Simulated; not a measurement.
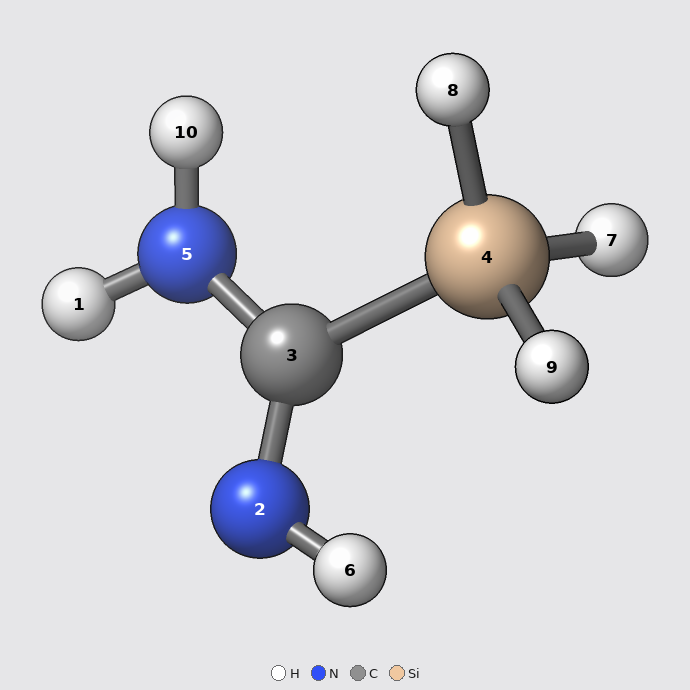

The atoms are numbered. The computed structure is the end point of a PBE0-D4/def2-TZVP optimisation.

Estimate the angles C3–N2–H6, N2–C3–Si4, N2–C3–N5, Si4–C3–N5, C3–Si4–H7, C3–Si4–H8, C3–Si4–H9, H1–N5–C3, C3–N5–H10.

```
    angle  degrees
 C3–N2–H6    111.5
N2–C3–Si4    123.5
 N2–C3–N5    119.6
Si4–C3–N5    116.7
C3–Si4–H7    109.9
C3–Si4–H8    110.9
C3–Si4–H9    107.5
 H1–N5–C3    116.0
C3–N5–H10    119.3
```

Timing: a run of the PBE0-D4/def2-TZVP calculation behind this (10 atoms in its input) took 63 s of wall time on 4 threads of Arm Neoverse V1. The host was shared with other jobs. The program was a development build.
